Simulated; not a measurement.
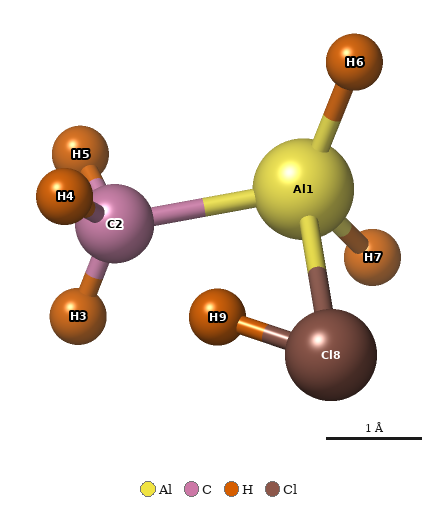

*The input geometry (ball-and-stick view, seen at a tilt; atoms are numbered from 1 in the order of the input). Sticks mark near contacts.*

**CH6AlCl: molecular dynamics (part 1 of 5)**

- system: CH6AlCl
- method: RKS PBE-D4/6-31G*

It belongs to a series of runs on one base structure; here: dynamics from the highest image of the converged band. Figures and captions count atoms from 1; the log counts them from 0 in places.

### Log
```
Engine: dft, aarch64-unknown-linux-gnu
Functional definition: PBE
  parameter kappa = 0.804
  parameter beta = 0.06672455060314922
  exchange = pbe_x(kappa = kappa, mu = beta*pi^2/3)
  correlation = pbe_c(beta = beta)
874 factors; their error is unknown
mean field evaluation 1: about -20235.7646 eV, gradient 5.1e1 eV
mean field evaluation 2: about -20224.8778 eV, gradient 7.4e1 eV
mean field evaluation 4: about -20242.1651 eV, gradient 4.4e0 eV
mean field evaluation 8: about -20242.2216 eV, gradient 3.1e-2 eV
mean field evaluation 16: about -20242.1890 eV, gradient 4.7e-5 eV
mean field -20242.18900520 eV, -743.8867252928 hartree, gradient 4.7e-5 eV, S^2 0.000000; 0 other end points of the search recorded, 0 dependent functions left out
the calculation of the forces begins
reference -20242.18904601 eV, -743.8867267925 hartree; 21, 21 occupied and 44, 44 virtual orbitals, 874 factors
md step     0: t =     0.00 fs  T =   100.0 K  F+E_penalty+E_count = -20242.34546135 eV  E_kin = 0.090482 eV  conserved = -20242.25497935 eV  (25 SCF iters)
these checks for a lower state are left out or cut short: starts, cluster_reference, orbital_swaps, neighbouring_geometries, increment
874 factors; their error is unknown
mean field -20242.18758797 eV, -743.8866732102 hartree, gradient 1.7e-5 eV, S^2 0.000000; 0 other end points of the search recorded, 0 dependent functions left out
the calculation of the forces begins
reference -20242.18762876 eV, -743.8866747095 hartree; 21, 21 occupied and 44, 44 virtual orbitals, 874 factors
md step     1: t =     0.50 fs  T =    98.6 K  F+E_penalty+E_count = -20242.34417242 eV  E_kin = 0.089211 eV  conserved = -20242.25496177 eV  (26 SCF iters)
[... from here on the SCF iterations and repeated set-up lines of each step are left out, up to the last step ...]
md step     2: t =     1.00 fs  T =    94.7 K  F+E_penalty+E_count = -20242.34059519 eV  E_kin = 0.085679 eV  conserved = -20242.25491652 eV  (27 SCF iters)
md step     3: t =     1.50 fs  T =    89.1 K  F+E_penalty+E_count = -20242.33543469 eV  E_kin = 0.080579 eV  conserved = -20242.25485555 eV  (27 SCF iters)
md step     4: t =     2.00 fs  T =    82.7 K  F+E_penalty+E_count = -20242.32964240 eV  E_kin = 0.074847 eV  conserved = -20242.25479571 eV  (27 SCF iters)
md step     5: t =     2.50 fs  T =    76.7 K  F+E_penalty+E_count = -20242.32415307 eV  E_kin = 0.069400 eV  conserved = -20242.25475340 eV  (27 SCF iters)
md step     6: t =     3.00 fs  T =    71.7 K  F+E_penalty+E_count = -20242.31963147 eV  E_kin = 0.064894 eV  conserved = -20242.25473790 eV  (27 SCF iters)
md step     7: t =     3.50 fs  T =    68.1 K  F+E_penalty+E_count = -20242.31632268 eV  E_kin = 0.061573 eV  conserved = -20242.25474963 eV  (28 SCF iters)
md step     8: t =     4.00 fs  T =    65.5 K  F+E_penalty+E_count = -20242.31405199 eV  E_kin = 0.059273 eV  conserved = -20242.25477882 eV  (28 SCF iters)
md step     9: t =     4.50 fs  T =    63.6 K  F+E_penalty+E_count = -20242.31237080 eV  E_kin = 0.057560 eV  conserved = -20242.25481109 eV  (28 SCF iters)
md step    10: t =     5.00 fs  T =    61.8 K  F+E_penalty+E_count = -20242.31077705 eV  E_kin = 0.055944 eV  conserved = -20242.25483308 eV  (28 SCF iters)
md step    11: t =     5.50 fs  T =    59.8 K  F+E_penalty+E_count = -20242.30892263 eV  E_kin = 0.054085 eV  conserved = -20242.25483714 eV  (28 SCF iters)
md step    12: t =     6.00 fs  T =    57.4 K  F+E_penalty+E_count = -20242.30673594 eV  E_kin = 0.051913 eV  conserved = -20242.25482285 eV  (28 SCF iters)
md step    13: t =     6.50 fs  T =    54.9 K  F+E_penalty+E_count = -20242.30443179 eV  E_kin = 0.049636 eV  conserved = -20242.25479613 eV  (28 SCF iters)
md step    14: t =     7.00 fs  T =    52.7 K  F+E_penalty+E_count = -20242.30242236 eV  E_kin = 0.047656 eV  conserved = -20242.25476668 eV  (22 SCF iters)
md step    15: t =     7.50 fs  T =    51.3 K  F+E_penalty+E_count = -20242.30116953 eV  E_kin = 0.046426 eV  conserved = -20242.25474377 eV  (22 SCF iters)
md step    16: t =     8.00 fs  T =    51.2 K  F+E_penalty+E_count = -20242.30103190 eV  E_kin = 0.046297 eV  conserved = -20242.25473524 eV  (22 SCF iters)
md step    17: t =     8.50 fs  T =    52.4 K  F+E_penalty+E_count = -20242.30214291 eV  E_kin = 0.047398 eV  conserved = -20242.25474466 eV  (22 SCF iters)
md step    18: t =     9.00 fs  T =    54.8 K  F+E_penalty+E_count = -20242.30435281 eV  E_kin = 0.049582 eV  conserved = -20242.25477109 eV  (21 SCF iters)
md step    19: t =     9.50 fs  T =    58.0 K  F+E_penalty+E_count = -20242.30724467 eV  E_kin = 0.052436 eV  conserved = -20242.25480899 eV  (25 SCF iters)
md step    20: t =    10.00 fs  T =    61.2 K  F+E_penalty+E_count = -20242.31022293 eV  E_kin = 0.055374 eV  conserved = -20242.25484930 eV  (28 SCF iters)
md step    21: t =    10.50 fs  T =    63.9 K  F+E_penalty+E_count = -20242.31265707 eV  E_kin = 0.057776 eV  conserved = -20242.25488140 eV  (28 SCF iters)
md step    22: t =    11.00 fs  T =    65.4 K  F+E_penalty+E_count = -20242.31404867 eV  E_kin = 0.059153 eV  conserved = -20242.25489598 eV  (28 SCF iters)
md step    23: t =    11.50 fs  T =    65.5 K  F+E_penalty+E_count = -20242.31417774 eV  E_kin = 0.059290 eV  conserved = -20242.25488761 eV  (27 SCF iters)
md step    24: t =    12.00 fs  T =    64.5 K  F+E_penalty+E_count = -20242.31318315 eV  E_kin = 0.058325 eV  conserved = -20242.25485774 eV  (28 SCF iters)
md step    25: t =    12.50 fs  T =    62.7 K  F+E_penalty+E_count = -20242.31153914 eV  E_kin = 0.056725 eV  conserved = -20242.25481462 eV  (28 SCF iters)
md step    26: t =    13.00 fs  T =    61.0 K  F+E_penalty+E_count = -20242.30992340 eV  E_kin = 0.055152 eV  conserved = -20242.25477168 eV  (28 SCF iters)
md step    27: t =    13.50 fs  T =    60.0 K  F+E_penalty+E_count = -20242.30900881 eV  E_kin = 0.054266 eV  conserved = -20242.25474281 eV  (28 SCF iters)
md step    28: t =    14.00 fs  T =    60.2 K  F+E_penalty+E_count = -20242.30924848 eV  E_kin = 0.054511 eV  conserved = -20242.25473707 eV  (28 SCF iters)
md step    29: t =    14.50 fs  T =    61.9 K  F+E_penalty+E_count = -20242.31073424 eV  E_kin = 0.055979 eV  conserved = -20242.25475547 eV  (27 SCF iters)
md step    30: t =    15.00 fs  T =    64.5 K  F+E_penalty+E_count = -20242.31318229 eV  E_kin = 0.058392 eV  conserved = -20242.25479031 eV  (27 SCF iters)
md step    31: t =    15.50 fs  T =    67.7 K  F+E_penalty+E_count = -20242.31605087 eV  E_kin = 0.061222 eV  conserved = -20242.25482857 eV  (28 SCF iters)
md step    32: t =    16.00 fs  T =    70.6 K  F+E_penalty+E_count = -20242.31874030 eV  E_kin = 0.063883 eV  conserved = -20242.25485699 eV  (28 SCF iters)
md step    33: t =    16.50 fs  T =    72.9 K  F+E_penalty+E_count = -20242.32079820 eV  E_kin = 0.065932 eV  conserved = -20242.25486666 eV  (28 SCF iters)
md step    34: t =    17.00 fs  T =    74.3 K  F+E_penalty+E_count = -20242.32205973 eV  E_kin = 0.067204 eV  conserved = -20242.25485557 eV  (28 SCF iters)
md step    35: t =    17.50 fs  T =    75.0 K  F+E_penalty+E_count = -20242.32268455 eV  E_kin = 0.067857 eV  conserved = -20242.25482795 eV  (27 SCF iters)
md step    36: t =    18.00 fs  T =    75.5 K  F+E_penalty+E_count = -20242.32309342 eV  E_kin = 0.068302 eV  conserved = -20242.25479171 eV  (27 SCF iters)
md step    37: t =    18.50 fs  T =    76.3 K  F+E_penalty+E_count = -20242.32383885 eV  E_kin = 0.069081 eV  conserved = -20242.25475756 eV  (28 SCF iters)
md step    38: t =    19.00 fs  T =    78.2 K  F+E_penalty+E_count = -20242.32544679 eV  E_kin = 0.070713 eV  conserved = -20242.25473378 eV  (25 SCF iters)
md step    39: t =    19.50 fs  T =    81.3 K  F+E_penalty+E_count = -20242.32828073 eV  E_kin = 0.073555 eV  conserved = -20242.25472597 eV  (28 SCF iters)
md step    40: t =    20.00 fs  T =    85.9 K  F+E_penalty+E_count = -20242.33245295 eV  E_kin = 0.077718 eV  conserved = -20242.25473542 eV  (27 SCF iters)
md step    41: t =    20.50 fs  T =    91.8 K  F+E_penalty+E_count = -20242.33780392 eV  E_kin = 0.083045 eV  conserved = -20242.25475882 eV  (27 SCF iters)
md step    42: t =    21.00 fs  T =    98.5 K  F+E_penalty+E_count = -20242.34395396 eV  E_kin = 0.089165 eV  conserved = -20242.25478893 eV  (27 SCF iters)
md step    43: t =    21.50 fs  T =   105.7 K  F+E_penalty+E_count = -20242.35041721 eV  E_kin = 0.095601 eV  conserved = -20242.25481660 eV  (28 SCF iters)
md step    44: t =    22.00 fs  T =   112.6 K  F+E_penalty+E_count = -20242.35675232 eV  E_kin = 0.101920 eV  conserved = -20242.25483184 eV  (27 SCF iters)
md step    45: t =    22.50 fs  T =   119.2 K  F+E_penalty+E_count = -20242.36271605 eV  E_kin = 0.107889 eV  conserved = -20242.25482728 eV  (27 SCF iters)
md step    46: t =    23.00 fs  T =   125.5 K  F+E_penalty+E_count = -20242.36837339 eV  E_kin = 0.113572 eV  conserved = -20242.25480105 eV  (27 SCF iters)
md step    47: t =    23.50 fs  T =   131.9 K  F+E_penalty+E_count = -20242.37412487 eV  E_kin = 0.119367 eV  conserved = -20242.25475810 eV  (27 SCF iters)
md step    48: t =    24.00 fs  T =   139.2 K  F+E_penalty+E_count = -20242.38063234 eV  E_kin = 0.125924 eV  conserved = -20242.25470842 eV  (27 SCF iters)
md step    49: t =    24.50 fs  T =   148.1 K  F+E_penalty+E_count = -20242.38866149 eV  E_kin = 0.133998 eV  conserved = -20242.25466390 eV  (27 SCF iters)
md step    50: t =    25.00 fs  T =   159.4 K  F+E_penalty+E_count = -20242.39889398 eV  E_kin = 0.144259 eV  conserved = -20242.25463493 eV  (27 SCF iters)
md step    51: t =    25.50 fs  T =   173.7 K  F+E_penalty+E_count = -20242.41177638 eV  E_kin = 0.157152 eV  conserved = -20242.25462470 eV  (28 SCF iters)
md step    52: t =    26.00 fs  T =   191.0 K  F+E_penalty+E_count = -20242.42747173 eV  E_kin = 0.172843 eV  conserved = -20242.25462873 eV  (28 SCF iters)
md step    53: t =    26.50 fs  T =   211.4 K  F+E_penalty+E_count = -20242.44593058 eV  E_kin = 0.191294 eV  conserved = -20242.25463695 eV  (27 SCF iters)
md step    54: t =    27.00 fs  T =   234.8 K  F+E_penalty+E_count = -20242.46705170 eV  E_kin = 0.212414 eV  conserved = -20242.25463753 eV  (27 SCF iters)
md step    55: t =    27.50 fs  T =   261.1 K  F+E_penalty+E_count = -20242.49086807 eV  E_kin = 0.236246 eV  conserved = -20242.25462196 eV  (27 SCF iters)
md step    56: t =    28.00 fs  T =   290.8 K  F+E_penalty+E_count = -20242.51768349 eV  E_kin = 0.263095 eV  conserved = -20242.25458877 eV  (27 SCF iters)
md step    57: t =    28.50 fs  T =   324.4 K  F+E_penalty+E_count = -20242.54810500 eV  E_kin = 0.293560 eV  conserved = -20242.25454498 eV  (25 SCF iters, 3 dispersion substeps)
md step    58: t =    29.00 fs  T =   363.0 K  F+E_penalty+E_count = -20242.58294643 eV  E_kin = 0.328441 eV  conserved = -20242.25450578 eV  (26 SCF iters, 3 dispersion substeps)
md step    59: t =    29.50 fs  T =   407.3 K  F+E_penalty+E_count = -20242.62300584 eV  E_kin = 0.368511 eV  conserved = -20242.25449442 eV  (27 SCF iters, 3 dispersion substeps)
md step    60: t =    30.00 fs  T =   457.8 K  F+E_penalty+E_count = -20242.66872631 eV  E_kin = 0.414185 eV  conserved = -20242.25454154 eV  (27 SCF iters, 3 dispersion substeps)
md step    61: t =    30.50 fs  T =   514.0 K  F+E_penalty+E_count = -20242.71975395 eV  E_kin = 0.465070 eV  conserved = -20242.25468421 eV  (27 SCF iters, 3 dispersion substeps)
md step    62: t =    31.00 fs  T =   574.1 K  F+E_penalty+E_count = -20242.77441618 eV  E_kin = 0.519453 eV  conserved = -20242.25496351 eV  (27 SCF iters, 3 dispersion substeps)
md step    63: t =    31.50 fs  T =   634.1 K  F+E_penalty+E_count = -20242.82918513 eV  E_kin = 0.573776 eV  conserved = -20242.25540960 eV  (27 SCF iters, 3 dispersion substeps)
md step    64: t =    32.00 fs  T =   687.8 K  F+E_penalty+E_count = -20242.87833567 eV  E_kin = 0.622323 eV  conserved = -20242.25601286 eV  (27 SCF iters, 3 dispersion substeps)
md step    65: t =    32.50 fs  T =   726.7 K  F+E_penalty+E_count = -20242.91424184 eV  E_kin = 0.657568 eV  conserved = -20242.25667369 eV  (27 SCF iters, 3 dispersion substeps)
md step    66: t =    33.00 fs  T =   742.5 K  F+E_penalty+E_count = -20242.92902080 eV  E_kin = 0.671867 eV  conserved = -20242.25715362 eV  (27 SCF iters, 3 dispersion substeps)
md step    67: t =    33.50 fs  T =   730.5 K  F+E_penalty+E_count = -20242.91811748 eV  E_kin = 0.661013 eV  conserved = -20242.25710439 eV  (27 SCF iters, 3 dispersion substeps)
md step    68: t =    34.00 fs  T =   695.0 K  F+E_penalty+E_count = -20242.88516822 eV  E_kin = 0.628881 eV  conserved = -20242.25628685 eV  (27 SCF iters, 3 dispersion substeps)
md step    69: t =    34.50 fs  T =   652.0 K  F+E_penalty+E_count = -20242.84486692 eV  E_kin = 0.589944 eV  conserved = -20242.25492310 eV  (27 SCF iters, 3 dispersion substeps)
md step    70: t =    35.00 fs  T =   624.7 K  F+E_penalty+E_count = -20242.81900642 eV  E_kin = 0.565206 eV  conserved = -20242.25380039 eV  (27 SCF iters, 3 dispersion substeps)
md step    71: t =    35.50 fs  T =   631.2 K  F+E_penalty+E_count = -20242.82482378 eV  E_kin = 0.571110 eV  conserved = -20242.25371361 eV  (27 SCF iters, 3 dispersion substeps)
md step    72: t =    36.00 fs  T =   673.1 K  F+E_penalty+E_count = -20242.86372908 eV  E_kin = 0.609049 eV  conserved = -20242.25468048 eV  (27 SCF iters, 3 dispersion substeps)
md step    73: t =    36.50 fs  T =   735.1 K  F+E_penalty+E_count = -20242.92108684 eV  E_kin = 0.665146 eV  conserved = -20242.25594041 eV  (27 SCF iters, 3 dispersion substeps)
md step    74: t =    37.00 fs  T =   796.2 K  F+E_penalty+E_count = -20242.97710490 eV  E_kin = 0.720376 eV  conserved = -20242.25672913 eV  (27 SCF iters, 3 dispersion substeps)
md step    75: t =    37.50 fs  T =   841.6 K  F+E_penalty+E_count = -20243.01827953 eV  E_kin = 0.761455 eV  conserved = -20242.25682456 eV  (27 SCF iters, 3 dispersion substeps)
md step    76: t =    38.00 fs  T =   867.5 K  F+E_penalty+E_count = -20243.04138213 eV  E_kin = 0.784938 eV  conserved = -20242.25644417 eV  (25 SCF iters, 3 dispersion substeps)
md step    77: t =    38.50 fs  T =   878.5 K  F+E_penalty+E_count = -20243.05082013 eV  E_kin = 0.794918 eV  conserved = -20242.25590185 eV  (27 SCF iters, 3 dispersion substeps)
md step    78: t =    39.00 fs  T =   882.7 K  F+E_penalty+E_count = -20243.05409657 eV  E_kin = 0.798690 eV  conserved = -20242.25540669 eV  (27 SCF iters, 3 dispersion substeps)
md step    79: t =    39.50 fs  T =   888.0 K  F+E_penalty+E_count = -20243.05850391 eV  E_kin = 0.803465 eV  conserved = -20242.25503913 eV  (27 SCF iters, 3 dispersion substeps)
md step    80: t =    40.00 fs  T =   900.6 K  F+E_penalty+E_count = -20243.06965219 eV  E_kin = 0.814848 eV  conserved = -20242.25480396 eV  (27 SCF iters, 3 dispersion substeps)
md step    81: t =    40.50 fs  T =   924.5 K  F+E_penalty+E_count = -20243.09119073 eV  E_kin = 0.836510 eV  conserved = -20242.25468102 eV  (27 SCF iters, 3 dispersion substeps)
md step    82: t =    41.00 fs  T =   961.9 K  F+E_penalty+E_count = -20243.12498964 eV  E_kin = 0.870336 eV  conserved = -20242.25465371 eV  (28 SCF iters, 3 dispersion substeps)
md step    83: t =    41.50 fs  T =  1013.0 K  F+E_penalty+E_count = -20243.17134161 eV  E_kin = 0.916624 eV  conserved = -20242.25471765 eV  (27 SCF iters, 3 dispersion substeps)
md step    84: t =    42.00 fs  T =  1076.6 K  F+E_penalty+E_count = -20243.22902275 eV  E_kin = 0.974143 eV  conserved = -20242.25487937 eV  (27 SCF iters, 3 dispersion substeps)
md step    85: t =    42.50 fs  T =  1149.5 K  F+E_penalty+E_count = -20243.29521174 eV  E_kin = 1.040061 eV  conserved = -20242.25515097 eV  (27 SCF iters, 3 dispersion substeps)
md step    86: t =    43.00 fs  T =  1226.6 K  F+E_penalty+E_count = -20243.36534857 eV  E_kin = 1.109808 eV  conserved = -20242.25554054 eV  (27 SCF iters, 3 dispersion substeps)
md step    87: t =    43.50 fs  T =  1300.9 K  F+E_penalty+E_count = -20243.43308812 eV  E_kin = 1.177054 eV  conserved = -20242.25603458 eV  (27 SCF iters, 3 dispersion substeps)
md step    88: t =    44.00 fs  T =  1363.9 K  F+E_penalty+E_count = -20243.49061497 eV  E_kin = 1.234043 eV  conserved = -20242.25657173 eV  (27 SCF iters, 3 dispersion substeps)
md step    89: t =    44.50 fs  T =  1406.6 K  F+E_penalty+E_count = -20243.52969673 eV  E_kin = 1.272679 eV  conserved = -20242.25701735 eV  (27 SCF iters, 3 dispersion substeps)
md step    90: t =    45.00 fs  T =  1422.0 K  F+E_penalty+E_count = -20243.54382307 eV  E_kin = 1.286660 eV  conserved = -20242.25716290 eV  (26 SCF iters, 3 dispersion substeps)
md step    91: t =    45.50 fs  T =  1408.6 K  F+E_penalty+E_count = -20243.53133413 eV  E_kin = 1.274531 eV  conserved = -20242.25680313 eV  (27 SCF iters, 3 dispersion substeps)
md step    92: t =    46.00 fs  T =  1373.1 K  F+E_penalty+E_count = -20243.49832278 eV  E_kin = 1.242422 eV  conserved = -20242.25590098 eV  (27 SCF iters, 3 dispersion substeps)
md step    93: t =    46.50 fs  T =  1330.8 K  F+E_penalty+E_count = -20243.45889384 eV  E_kin = 1.204150 eV  conserved = -20242.25474363 eV  (27 SCF iters, 3 dispersion substeps)
md step    94: t =    47.00 fs  T =  1300.6 K  F+E_penalty+E_count = -20243.43068135 eV  E_kin = 1.176802 eV  conserved = -20242.25387889 eV  (27 SCF iters, 3 dispersion substeps)
md step    95: t =    47.50 fs  T =  1296.4 K  F+E_penalty+E_count = -20243.42676770 eV  E_kin = 1.173022 eV  conserved = -20242.25374599 eV  (25 SCF iters, 3 dispersion substeps)
md step    96: t =    48.00 fs  T =  1320.7 K  F+E_penalty+E_count = -20243.44927954 eV  E_kin = 1.194960 eV  conserved = -20242.25431999 eV  (27 SCF iters, 3 dispersion substeps)
md step    97: t =    48.50 fs  T =  1364.3 K  F+E_penalty+E_count = -20243.48963604 eV  E_kin = 1.234468 eV  conserved = -20242.25516758 eV  (27 SCF iters, 3 dispersion substeps)
md step    98: t =    49.00 fs  T =  1413.5 K  F+E_penalty+E_count = -20243.53476190 eV  E_kin = 1.278932 eV  conserved = -20242.25583033 eV  (27 SCF iters, 3 dispersion substeps)
md step    99: t =    49.50 fs  T =  1456.5 K  F+E_penalty+E_count = -20243.57396169 eV  E_kin = 1.317858 eV  conserved = -20242.25610379 eV  (27 SCF iters, 3 dispersion substeps)
md step   100: t =    50.00 fs  T =  1487.9 K  F+E_penalty+E_count = -20243.60231018 eV  E_kin = 1.346280 eV  conserved = -20242.25602987 eV  (27 SCF iters, 3 dispersion substeps)
md step   101: t =    50.50 fs  T =  1508.1 K  F+E_penalty+E_count = -20243.62035362 eV  E_kin = 1.364600 eV  conserved = -20242.25575386 eV  (27 SCF iters, 3 dispersion substeps)
md step   102: t =    51.00 fs  T =  1521.5 K  F+E_penalty+E_count = -20243.63206226 eV  E_kin = 1.376650 eV  conserved = -20242.25541186 eV  (27 SCF iters, 3 dispersion substeps)
md step   103: t =    51.50 fs  T =  1533.6 K  F+E_penalty+E_count = -20243.64271627 eV  E_kin = 1.387619 eV  conserved = -20242.25509774 eV  (27 SCF iters, 3 dispersion substeps)
md step   104: t =    52.00 fs  T =  1550.0 K  F+E_penalty+E_count = -20243.65735448 eV  E_kin = 1.402486 eV  conserved = -20242.25486877 eV  (27 SCF iters, 3 dispersion substeps)
md step   105: t =    52.50 fs  T =  1574.9 K  F+E_penalty+E_count = -20243.67976349 eV  E_kin = 1.425000 eV  conserved = -20242.25476321 eV  (27 SCF iters, 3 dispersion substeps)
md step   106: t =    53.00 fs  T =  1610.3 K  F+E_penalty+E_count = -20243.71179934 eV  E_kin = 1.456991 eV  conserved = -20242.25480834 eV  (27 SCF iters, 3 dispersion substeps)
md step   107: t =    53.50 fs  T =  1655.5 K  F+E_penalty+E_count = -20243.75292123 eV  E_kin = 1.497901 eV  conserved = -20242.25502016 eV  (27 SCF iters, 3 dispersion substeps)
md step   108: t =    54.00 fs  T =  1707.0 K  F+E_penalty+E_count = -20243.79995082 eV  E_kin = 1.544558 eV  conserved = -20242.25539327 eV  (27 SCF iters, 3 dispersion substeps)
md step   109: t =    54.50 fs  T =  1758.7 K  F+E_penalty+E_count = -20243.84721349 eV  E_kin = 1.591328 eV  conserved = -20242.25588502 eV  (27 SCF iters, 3 dispersion substeps)
md step   110: t =    55.00 fs  T =  1802.5 K  F+E_penalty+E_count = -20243.88731439 eV  E_kin = 1.630922 eV  conserved = -20242.25639247 eV  (27 SCF iters, 3 dispersion substeps)
md step   111: t =    55.50 fs  T =  1830.3 K  F+E_penalty+E_count = -20243.91282010 eV  E_kin = 1.656070 eV  conserved = -20242.25675018 eV  (27 SCF iters, 3 dispersion substeps)
md step   112: t =    56.00 fs  T =  1836.9 K  F+E_penalty+E_count = -20243.91883076 eV  E_kin = 1.662061 eV  conserved = -20242.25677018 eV  (27 SCF iters, 3 dispersion substeps)
md step   113: t =    56.50 fs  T =  1822.9 K  F+E_penalty+E_count = -20243.90574558 eV  E_kin = 1.649394 eV  conserved = -20242.25635163 eV  (27 SCF iters, 3 dispersion substeps)
md step   114: t =    57.00 fs  T =  1795.9 K  F+E_penalty+E_count = -20243.88057678 eV  E_kin = 1.624969 eV  conserved = -20242.25560805 eV  (25 SCF iters, 3 dispersion substeps)
```

Time and hardware: the PBE-D4/6-31G* dynamics run behind this (9 atoms in its input) took 5.2 min of wall time on one thread of Arm Neoverse V2, with a peak memory of 0.12 GiB. The command was `dft run input.yaml --threads 1 --pin off --max-ram 2048MiB --backend cpu --events-out ev --progress --plain --runs-dir out`. The host was shared, so the time is rough. The program was a development build.
